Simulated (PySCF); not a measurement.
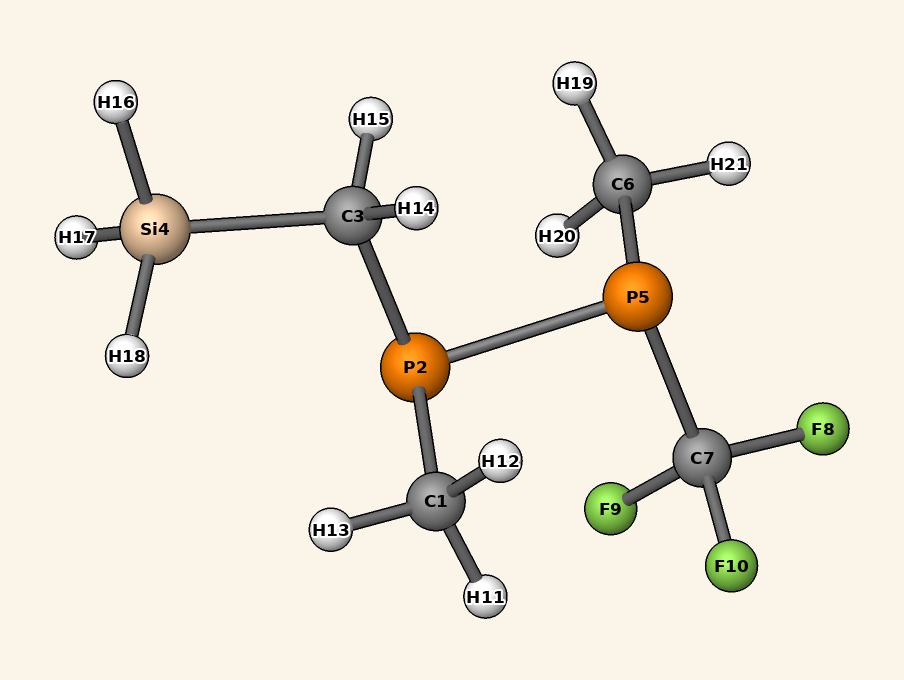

The questions are on isotropic NMR shieldings of the P atoms. The computed structure is the end point of a GFN2-xTB optimisation. No frequency run is at hand to confirm it as a minimum. Properties computed with GIAO PBE0/pcSseg-1 NMR shielding, non-relativistic, gas phase (PySCF 2.14.0).

Give the isotropic NMR shieldings of the P atoms atom by atom.

```
atom  σ (ppm)
  P2    376.0
  P5    344.3
```

The geometry is semi-empirical. Around P, Si such bond lengths and angles can be off by a tenth of an ångström or more and by several degrees, and values that hang on the shape move with them.

Run time: the PBE0/pcSseg-1 NMR shielding run behind this (21 atoms in its input) took 2 min on one thread of Arm Neoverse N1, with a peak memory of 1.2 GiB. The host was shared with other jobs.
